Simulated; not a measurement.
# ZrTiO4: band edges up the ladder

Aim: the gap, band edges and levels at named points of ZrTiO4.

Method: DFT PBEsol, scalar-relativistic, plane waves, PAW.

That is the level of the relaxation; later steps name their own.

**1. Starting point**

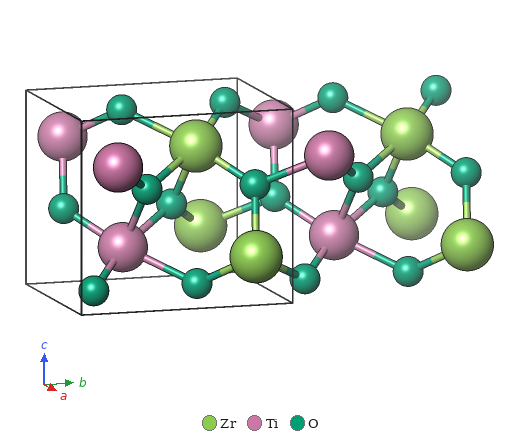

Start, viewed slightly off an axis; zirconium green, titanium pink, oxygen teal. 1×2×1 cells are drawn. Atoms on the faces are drawn again on the opposite ones.

As a file:

```cif
data_structure
_symmetry_space_group_name_H-M 'P 1'
_symmetry_Int_Tables_number 1
_cell_length_a 4.6194
_cell_length_b 5.6095
_cell_length_c 4.9891
_cell_angle_alpha 90.000
_cell_angle_beta 90.000
_cell_angle_gamma 90.000
_cell_volume 129.28
loop_
_atom_site_label
_atom_site_type_symbol
_atom_site_fract_x
_atom_site_fract_y
_atom_site_fract_z
_atom_site_occupancy
Zr1 Zr 0.50000 0.67299 0.75000 1
Zr2 Zr 0.00000 0.82701 0.25000 1
Ti1 Ti 0.50000 0.32701 0.25000 1
Ti2 Ti 0.00000 0.17299 0.75000 1
O1 O 0.72855 0.61828 0.08135 1
O2 O 0.22855 0.88172 0.91865 1
O3 O 0.77145 0.88172 0.58135 1
O4 O 0.27145 0.61828 0.41865 1
O5 O 0.72855 0.38172 0.58135 1
O6 O 0.22855 0.11828 0.41865 1
O7 O 0.77145 0.11828 0.08135 1
O8 O 0.27145 0.38172 0.91865 1
```

**2. Probe: one point at the start**

input.yaml reads:

```yaml
crystal:
  lattice:
    - [4.61936158, 0.0, 0.0]
    - [0.0, 5.60949552, 0.0]
    - [0.0, 0.0, 4.98913342]
  atoms:
    - { symbol: Zr, position: [0.5, 0.67299093, 0.75] }
    - { symbol: Zr, position: [0.0, 0.82700907, 0.25] }
    - { symbol: Ti, position: [0.5, 0.32700907, 0.25] }
    - { symbol: Ti, position: [0.0, 0.17299093, 0.75] }
    - { symbol: O, position: [0.72854938, 0.61827536, 0.08135092] }
    - { symbol: O, position: [0.22854938, 0.88172464, 0.91864908] }
    - { symbol: O, position: [0.77145062, 0.88172464, 0.58135092] }
    - { symbol: O, position: [0.27145062, 0.61827536, 0.41864908] }
    - { symbol: O, position: [0.72854938, 0.38172464, 0.58135092] }
    - { symbol: O, position: [0.22854938, 0.11827536, 0.41864908] }
    - { symbol: O, position: [0.77145062, 0.11827536, 0.08135092] }
    - { symbol: O, position: [0.27145062, 0.38172464, 0.91864908] }
basis:
  ecutwfc: 420
kpoints:
  mp_grid: { grid: [4, 4, 4] }
hamiltonian:
  xc: pbesol
scf:
  occupations: { method: gaussian, width: 0.1 }
output:
  forces: true
  stress: true
  eigenvalues: true
```

Run with:

```console
dft run input.yaml --threads 4 --pin off --max-ram 10240MiB --backend cpu --events-out ev --progress --plain --runs-dir out
```

Output, shortened:

```text
Warning: RAYON_NUM_THREADS=4 ignored (pool sized by the plan → 4); use --threads N
[...]
Pseudopotentials: kind: paw
Pseudopotential: Zr, paw, valence charge 12, recommended cutoff 420 eV (normal), Zr.paw
Pseudopotential: Ti, paw, valence charge 12, recommended cutoff 420 eV (normal), Ti.paw
Pseudopotential: O, paw, valence charge 6, recommended cutoff 420 eV (normal), O.paw
Functional definition: PBEsol
[...]
Crystal: 12 atoms, lattice volume = 129.280 Å³
Basis set: ecut = 420 eV, 2549 PW (Γ), exchange–correlation on 64×80×72 points (8 copies of the dense FFT grid, shifted against one another)
Bands: 60, of which v1, the nominal top of the filled ones, is band 48 counted from 1 (47 counted from 0)
[...]
E sigma→0 (E₀):  -17709.366426 eV
Fermi energy:    10.981132 eV
[...]
--- Forces (eV/Å), atoms counted from 1 ---
  atom   1  Zr     0.00000000    -0.54006675    -0.00000000
  atom   2  Zr    -0.00000000     0.54006675     0.00000000
  atom   3  Ti     0.00000000    -0.14305233     0.00000000
  atom   4  Ti     0.00000000     0.14305233     0.00000000
  atom   5  O     -1.12526963    -2.50793734     0.61825862
  atom   6  O     -1.12526963     2.50793734    -0.61825862
  atom   7  O      1.12526963     2.50793734     0.61825862
  atom   8  O      1.12526963    -2.50793734    -0.61825862
[...]
--- Stress (GPa, compression-positive) ---
       16.519104       0.000000       0.000000
        0.000000      13.288739       0.000000
        0.000000       0.000000      17.674293
  P = ⅓ Tr σ = 15.8274 GPa (158.274 kbar)
--- Band table (eV; the first three rows and the last of 27) ---
[...]
```

Wall time 6 s (4 threads of Arm Neoverse V2, shared host); peak memory 0.47 GiB.

From the probe: pressure 15.8 GPa, largest force 2.82 eV/Å, gap on this mesh 2.66 eV. With stress or forces this large, a rough relaxation on a coarse mesh goes ahead of the careful one.

[end of part 1 of 4]
